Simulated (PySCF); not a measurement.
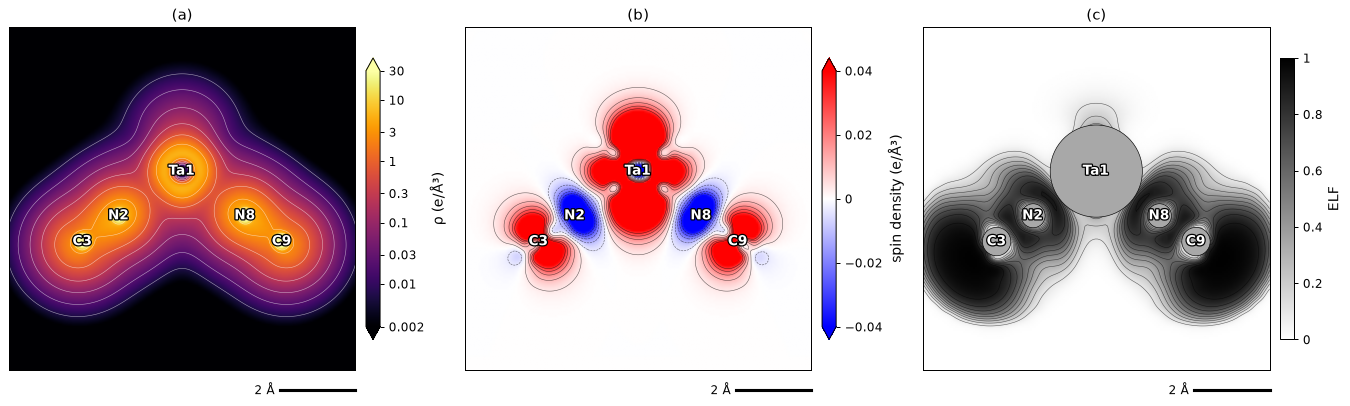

Figure 1: C₄N₄Ta (charge −1, triplet). (a) electron density; (b) spin density; (c) ELF on the plane of atoms N2, Ta1 and N8. Grey discs cover the atomic cores in the ELF map.

Core potentials replace the inner electrons of Ta.

Theory: PySCF 2.14.0, UKS B3LYP, Ta def2-SVP with ECP60, N def2-SVP, C def2-SVP; non-relativistic Hamiltonian with scalar-relativistic core potentials where named; density fitting.

Input file:

```
mol = gto.M(atom='''
Ta    -0.00000     0.00000    -0.00000
N      1.18651     1.18651     1.18651
C      1.87239     1.87239     1.87239
N     -1.18651    -1.18651     1.18651
C     -1.87239    -1.87239     1.87239
N      1.18651    -1.18651    -1.18651
C      1.87239    -1.87239    -1.87239
N     -1.18651     1.18651    -1.18651
C     -1.87239     1.87239    -1.87239''',
    basis={'Ta': 'def2-SVP', 'N': 'def2-SVP', 'C': 'def2-SVP'},
    ecp={'Ta': 'def2-SVP'},
    charge=-1, spin=2)
mf = dft.UKS(mol, xc='B3LYP')
mf.grids.atom_grid = (75, 302)  # f atoms: at least (60, 302), unpruned
mf = mf.density_fit()  # Ta def2-universal-JKFIT, N def2-universal-JKFIT, C def2-universal-JKFIT
mf.conv_tol = 1e-09; mf.max_cycle = 55
mf.kernel(dm0)
```

Launched as:

```sh
OMP_NUM_THREADS=4 python run.py
```

Describe what can be read from this map.

Answer. The plane passes through Ta, N and C nuclei.
C–N (1.19 Å): the density is about 3.4 e/Å³ at the midpoint; the ELF peaks at about 0.85 between the atoms; a multiple bond.
Ta–N (2.06 Å): ρ is about 0.72 e/Å³ halfway; the ELF peaks at about 0.90 in the valence shell of N, 0.6 Å from its nucleus, and is about 0.20 at the midpoint.
The ELF also peaks beside C3 and C9, away from the bonds: non-bonding electrons, paired or unpaired.
The unpaired spin (2 electrons) lies mostly on Ta1 (about 1.4), C3 (about 0.1), C5 (about 0.1), C7 (about 0.1) and C9 (about 0.1), in electrons by Hirshfeld's partition.

Timing: the PySCF run behind this (9 atoms in its input) took 22 s of wall time on 4 threads of AMD EPYC 9R45 (Zen 5). The host was shared with other jobs.
